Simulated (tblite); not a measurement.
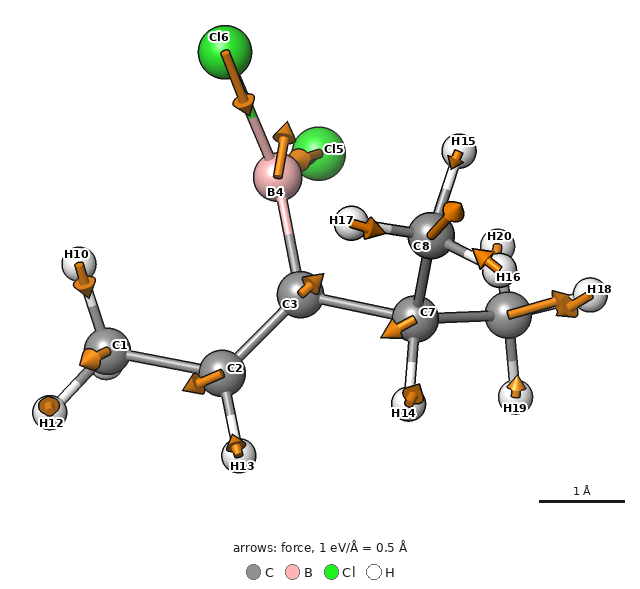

Starting geometry of C₆H₁₁BCl₂ with the computed forces as orange arrows. A ball-and-stick model, seen at a tilt.

Computed with tblite, GFN2-xTB geometry optimisation, gas phase. 

What follows when this structure is relaxed?

Answer. It isn't relaxed: the largest force vector, on a Cl atom, is 1.98 eV/Å. The final displacements have little in common with the starting forces (cosine between the two patterns 0.26). A Cl atom moves most after the best rigid fit: 1.46 Å. By element the largest moves are Cl 1.46 Å, H 0.92 Å, B 0.33 Å, C 0.30 Å. Among the contacts that change: B–Cl 1.872 → 1.724 Å, B–Cl 1.845 → 1.729 Å, C–H 1.131 → 1.088 Å, C–C 1.503 → 1.530 Å. Bond angles that change, for instance: C–C–C 118.7° → 127.9°, C–C–H 118.9° → 113.7°, C–C–C 106.5° → 111.7°. Among other motions, groups turn about C–C by about 45°, B–C by about 40°, C–C by about 25°. The energy falls by 17.2 kcal/mol in 192 geometry steps.

Time and hardware: the GFN2-xTB geometry optimisation behind this (20 atoms in its input) needed 1.9 s on one thread of Arm Neoverse V1, with a peak memory of 0.18 GiB. The host was shared with other jobs, which can slow a run.
